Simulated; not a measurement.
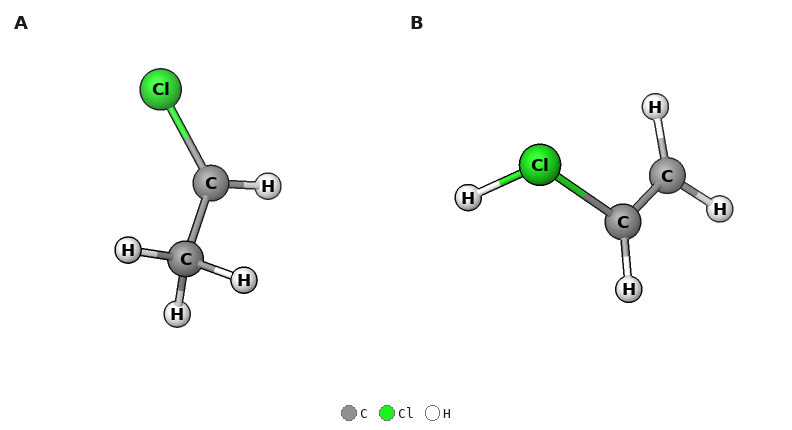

2 stationary structures of one formula. The species has charge +1 and is a spin singlet. Geometries: PBE0-D4/def2-TZVP. Electronic energies: RHF-CCSD(T) (frozen core)/def2-TZVPP, without zero-point energy. No frequency run is at hand to confirm each as a minimum. Each is one conformer, not always the lowest.

**Rank them by energy, lowest first.**

A is lowest (Cs); B lies 0.843 eV above it (C1).

Give E(B) − E(A) in eV at these levels too: RHF-CCSD(T) (frozen core)/def2-TZVPP; PBE0-D4/def2-TZVP; PBE0-D4/def2-TZVPP; ωB97M-V/def2-TZVPP; PBE-D4/def2-TZVPP; B3LYP-D4/def2-TZVPP; r2SCAN-D4/def2-TZVPP.

```
                               level  E(B) − E(A) (eV)
RHF-CCSD(T) (frozen core)/def2-TZVPP            +0.843
                   PBE0-D4/def2-TZVP            +0.966
                  PBE0-D4/def2-TZVPP            +0.953
                  ωB97M-V/def2-TZVPP            +0.898
                   PBE-D4/def2-TZVPP            +0.948
                 B3LYP-D4/def2-TZVPP            +0.924
                r2SCAN-D4/def2-TZVPP            +0.975
```

Timing: 14 timed runs behind this (inputs of 7 atoms) took 0.5 to 5.5 s of wall time each (median 0.93 s), on 2 threads of AMD EPYC 9B45. Among them: PBE-D4/def2-TZVPP (2 runs), 0.5 s each; CCSD(T)/def2-TZVPP (2 runs), 5 to 5.5 s each. This isn't a like-for-like benchmark. The hosts were shared with other jobs. The program was a development build.
